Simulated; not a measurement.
C2H6N2: several calculations on one system

Part 1: Relaxation

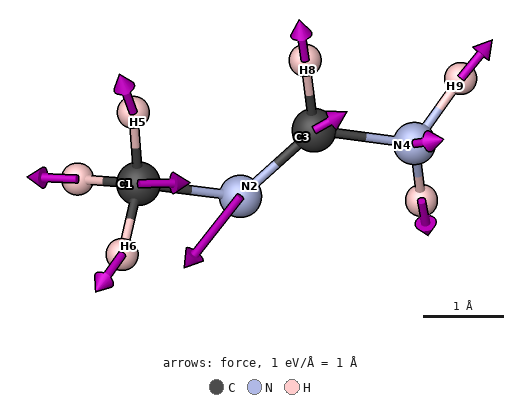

Starting geometry of C$_{2}$H$_{6}$N$_{2}$ with the computed forces as purple arrows. A ball-and-stick model, seen at a tilt.

The run was meant to prepare an end point of a later path (torsion) calculation, from a guessed geometry; whether the relaxed structure still is that end point isn't judged here.

Method: RKS PBE-D4/def2-SVP. (no spin polarisation; force threshold 0.015 eV/Å; at most 40 steps)

### Is this structure relaxed? If not, where do the atoms go?

It isn't relaxed: the largest force vector, on an N atom, is 1.23 eV/Å. The final displacements follow the starting forces only in part (cosine between the two patterns 0.47). The largest move after the best rigid fit is that of an H atom, 0.072 Å. Largest moves by element: H 0.072 Å, N 0.044 Å, C 0.030 Å. Among the contacts that change: C–H 1.091 → 1.113 Å, C–N 1.261 → 1.280 Å, C–N 1.362 → 1.376 Å, H–N 1.005 → 1.019 Å. Among the angles between lasting bonds that change: H–C–H 107.8° → 105.8°. After 5 geometry steps the energy has fallen by 0.074 eV. The largest force component goes from 0.91 to 0.0065 eV/Å. Cost: 27 s on 1 thread of Arm Neoverse N1, on a shared host, peak memory 0.15 GiB.

Part 2: Relaxation

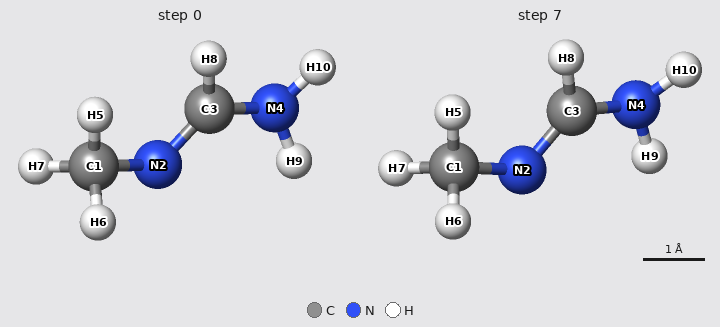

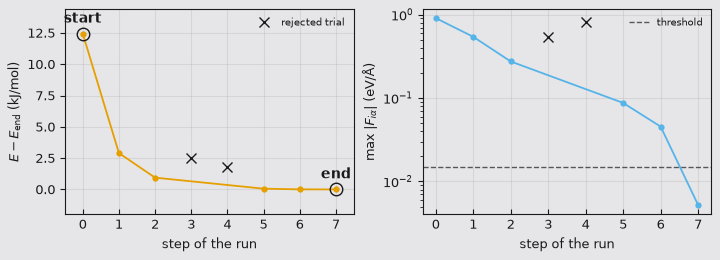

First and last geometry of a relaxation of C$_{2}$H$_{6}$N$_{2}$, with the history of the run. A ball-and-stick model, seen at a tilt.

The run was meant to prepare an end point of a later path (torsion) calculation, from a guessed geometry; whether the relaxed structure still is that end point isn't judged here.

Level of theory: RKS PBE-D4/def2-SVP. Set-up: no spin polarisation; force threshold 0.015 eV/Å; at most 40 steps.

**Did the run converge, and what did it change?**

It converged. Over 5 accepted moves (7 points after the start) the energy falls by 12.4 kJ/mol. The largest force component goes from 0.91 to 0.0052 eV/Å. The line search rejected the trial steps at points 3, 4 of the run, counted from 0. The largest move after the best rigid fit is that of H9, 0.19 Å. Largest moves by element: H 0.19 Å, N 0.13 Å, C 0.06 Å. Among the contacts that change: C1–H6 1.092 → 1.113 Å, C1–H5 1.100 → 1.121 Å, N2–C3 1.261 → 1.280 Å, C3–N4 1.362 → 1.376 Å. Among the angles between lasting bonds that change: C3–N4–H10 115.1° → 118.1°, C3–N4–H9 118.3° → 115.7°, N2–C1–H7 108.6° → 110.6°. The run took 34 s on 1 thread of Arm Neoverse N1, with other jobs on the host, peak memory 0.25 GiB.

```json
{"step": "0", "E − E(0), kJ/mol": "0.00", "largest force component, eV/Å": "0.9099", "note": ""}
{"step": "1", "E − E(0), kJ/mol": "-9.54", "largest force component, eV/Å": "0.5429", "note": ""}
{"step": "2", "E − E(0), kJ/mol": "-11.50", "largest force component, eV/Å": "0.2747", "note": ""}
{"step": "3", "E − E(0), kJ/mol": "-9.92", "largest force component, eV/Å": "0.5349", "note": "rejected"}
{"step": "4", "E − E(0), kJ/mol": "-10.62", "largest force component, eV/Å": "0.8181", "note": "rejected"}
{"step": "5", "E − E(0), kJ/mol": "-12.38", "largest force component, eV/Å": "0.0874", "note": ""}
{"step": "6", "E − E(0), kJ/mol": "-12.43", "largest force component, eV/Å": "0.0454", "note": ""}
{"step": "7", "E − E(0), kJ/mol": "-12.44", "largest force component, eV/Å": "0.0052", "note": ""}
```

Part 3: Path

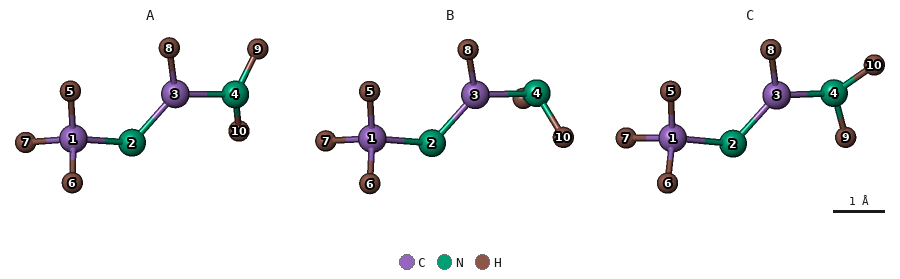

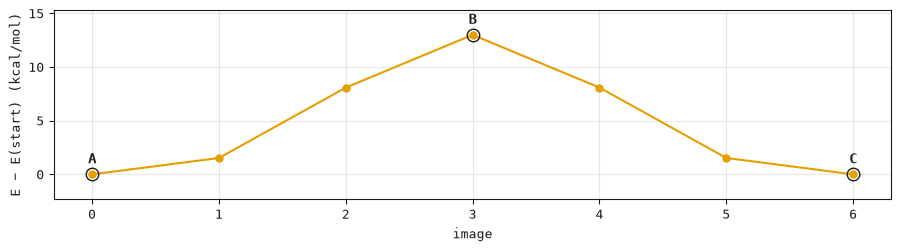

A nudged-elastic-band calculation for C2H6N2. Images are numbered from 0 (start) to 6 (end). Frames A to C are images 0, 3, 6. A ball-and-stick model, seen at a tilt.

All numbers below come from RKS PBE-D4/def2-SVP. Settings: 5 movable images; climbing image; force threshold 0.05 eV/Å; iteration limit 60; starting path by image-dependent pair potential.

### Read off the barrier and say what moves.

The barrier is about 13.0 kcal/mol in both directions, with image 3 at the top; the ends have the same energy. The motion is a rotation about the C3–N4 bond by about 165°. No bond forms or breaks between the ends. Bond angles that change up to the highest image, for instance: H9–N4–H10 116.0° → 103.4°, C3–N4–H9 118.1° → 107.7°. The band is converged. At the top, the vibrational analysis gives one imaginary mode (516i cm⁻¹), as a transition state must have.

The run took 2.5 min on 1 thread of Arm Neoverse N1, with other jobs on the host, peak memory 0.25 GiB.
